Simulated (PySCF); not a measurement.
# NMR shielding calculation of C6H7 (charge +1)

The run: NMR shielding calculation of C6H7, charge +1, SMILES C1=C[CH+]CC=C1. Method and program: GIAO PBE0/pcSseg-1 NMR shielding, non-relativistic, gas phase (PySCF 2.14.0).

The geometry comes from this level: GFN2-xTB. Figures and captions count atoms from 1; the log counts them from 0 in places.

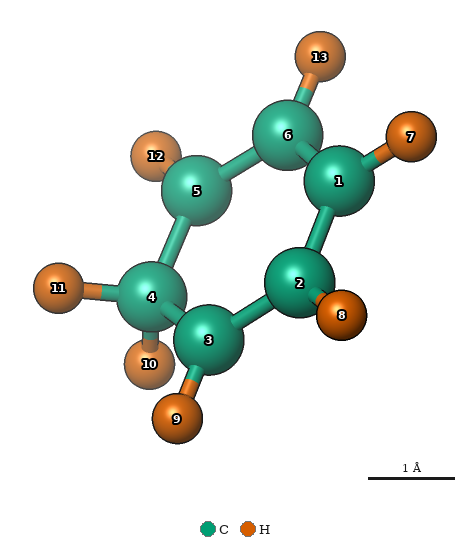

**Figure 1.** The input geometry (ball-and-stick view, seen at a tilt; atoms are numbered from 1 in the order of the input). Bond lengths as drawn: C–C 1.37 to 1.46 Å and C–H 1.08 to 1.10 Å.

Summary

| quantity | value |
| --- | --- |
| outcome | converged |
| total energy | −232.230427 hartree |
| HOMO | −13.39 eV |
| LUMO | −8.64 eV |
| isotropic shielding, C | −9.7 to 133.7 ppm |
| isotropic shielding, H | 21.9 to 26.3 ppm |
| hardware | 1 CPU thread, shared host |
| wall time | 13 s |
| peak memory | 0.71 GiB |

Input
```
{"job": {"kind": "nmr", "xc": "PBE0", "basis": "pcSseg-1"}, "charge": 1, "multiplicity": 1}
C      1.426737     0.436291    -0.269167
C      1.141857    -0.927890    -0.141002
C     -0.141605    -1.338241     0.099632
C     -1.227976    -0.375298     0.226964
C     -0.867975     1.029806     0.085920
C      0.425849     1.407519    -0.153392
H      2.444799     0.746912    -0.461105
H      1.940113    -1.648910    -0.233836
H     -0.375169    -2.388793     0.201429
H     -2.041659    -0.628575    -0.475606
H     -1.761169    -0.532917     1.181388
H     -1.651341     1.769274     0.176192
H      0.683151     2.451308    -0.255145
```

The first line tells a small driver script what to run in PySCF; the rest is the geometry in Å.

Launched with:
```bash
OMP_NUM_THREADS=1 python <driver script> task.json out
```

Log
```
coarse grid: 10856 points
cycle   1  E = -232.1830292850  dE =  1.192e+00  |g| = 2.014e-01  |ddm| = 3.343e+00
cycle   2  E = -232.1845067004  dE = -1.477e-03  |g| = 2.007e-01  |ddm| = 4.176e-01
cycle   3  E = -232.1940195440  dE = -9.513e-03  |g| = 5.532e-02  |ddm| = 1.926e-01
cycle   4  E = -232.1945788361  dE = -5.593e-04  |g| = 3.130e-02  |ddm| = 6.271e-02
cycle   5  E = -232.1948423782  dE = -2.635e-04  |g| = 4.345e-03  |ddm| = 2.812e-02
cycle   6  E = -232.1948474653  dE = -5.087e-06  |g| = 1.317e-03  |ddm| = 4.738e-03
final grid: 104856 points
cycle   7  E = -232.2304184768  dE = -2.776e-05  |g| = 5.605e-03  |ddm| = 3.406e-02
cycle   8  E = -232.2304184502  dE =  2.658e-08  |g| = 5.754e-03  |ddm| = 1.077e-02
cycle   9  E = -232.2304271087  dE = -8.658e-06  |g| = 3.585e-04  |ddm| = 5.474e-03
cycle  10  E = -232.2304271283  dE = -1.960e-08  |g| = 2.026e-04  |ddm| = 4.391e-04
cycle  11  E = -232.2304271387  dE = -1.037e-08  |g| = 4.527e-05  |ddm| = 1.944e-04
cycle  12  E = -232.2304271391  dE = -4.679e-10  |g| = 2.189e-05  |ddm| = 5.967e-05
```

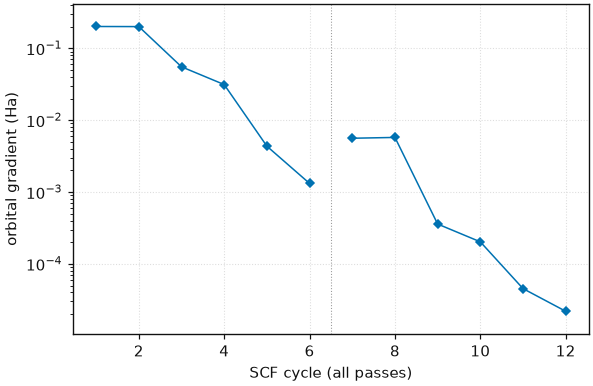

**Figure 2.** Convergence of the self-consistent field: orbital gradient against the SCF cycle. The dotted line marks the change from a coarse to the final integration grid. The first 6 cycles use a coarse grid, the final grid takes over at cycle 7, and the field converges after 12 cycles in all.

```
converged SCF energy = -232.2304271391

GIAO shielding tensors (ppm)
atom      isotropic    diamagn.    paramagn.     s11        s22        s33       span
  0 C        3.968     254.452    -250.484   -109.197    -56.113    177.213    286.410
  1 C       43.610     253.124    -209.514    -67.191     17.791    180.231    247.422
  2 C       -9.629     256.136    -265.765   -149.183    -55.325    175.622    324.805
  3 C      133.691     253.837    -120.146     76.425    138.951    185.698    109.273
  4 C       -9.696     256.141    -265.837   -149.291    -55.397    175.600    324.891
  5 C       43.619     253.115    -209.496    -67.132     17.757    180.234    247.366
  6 H       21.973      28.789      -6.815     19.645     20.282     25.993      6.348
  7 H       22.903      29.106      -6.203     20.390     22.295     26.023      5.633
  8 H       21.861      29.111      -7.251     18.449     20.427     26.705      8.256
  9 H       26.254      26.601      -0.347     21.293     24.755     32.714     11.420
 10 H       26.256      26.609      -0.354     21.288     24.761     32.718     11.430
 11 H       21.859      29.112      -7.253     18.441     20.428     26.707      8.265
 12 H       22.900      29.097      -6.197     20.387     22.297     26.015      5.629
```

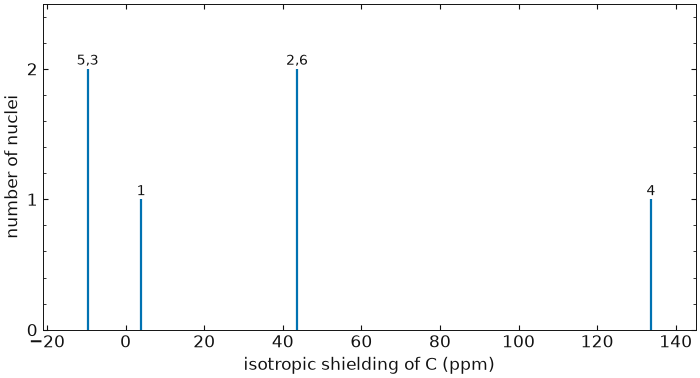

**Figure 3.** Isotropic shieldings of the carbon nuclei in this fixed geometry, labelled by atom number; shielding grows to the right, so chemical shift grows to the left. The least shielded is C5 (−9.7 ppm), the most shielded C4 (133.7 ppm).

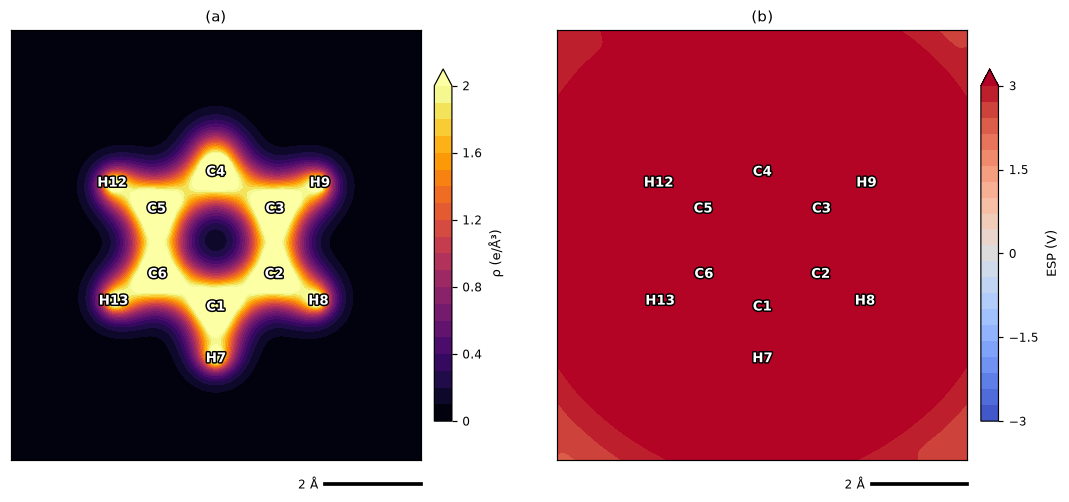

**Figure 4.** (a) total electron density; (b) electrostatic potential on the plane of atoms C6, C1 and H7. Atoms in the plane: C and H. C–C (1.37 Å): ρ is about 2.2 e/Å³ halfway. C–C (1.46 Å): ρ at the midpoint is about 1.9 e/Å³. The potential has no marked negative region in this plane.

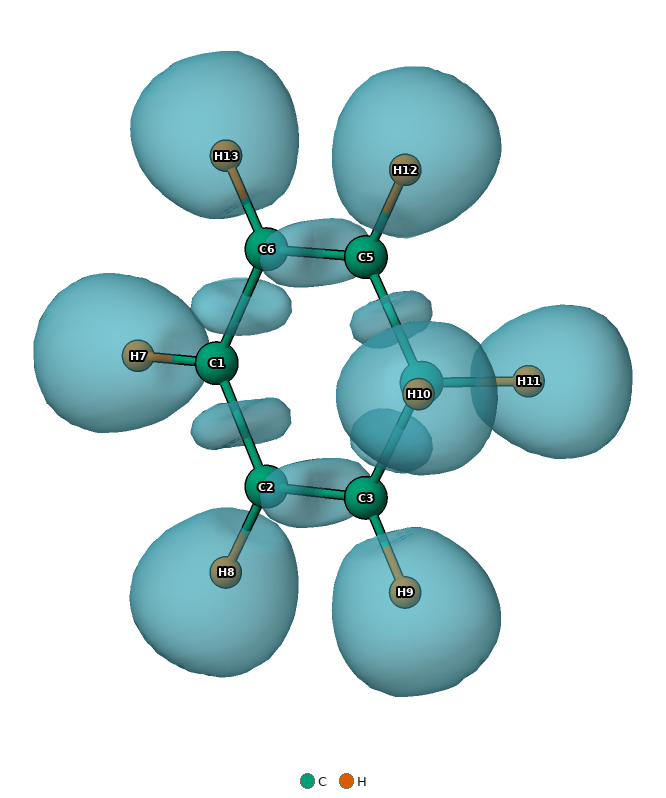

**Figure 5.** Isosurface of the ELF at 0.85 (cyan), seen at an oblique angle. Only the valence region is drawn (cores and ρ < 0.01 e/Å³ removed). The ELF exceeds this value in six regions between bonded C–C atoms (shared pairs) and seven regions around hydrogen nuclei. Values along the shortest contacts: C–H (1.08 Å): the ELF climbs to about 1 towards the hydrogen, as it does in any bond to H (a covalent bond by its length).

Hardware: one thread of Arm Neoverse V2. The machine was shared with other jobs.
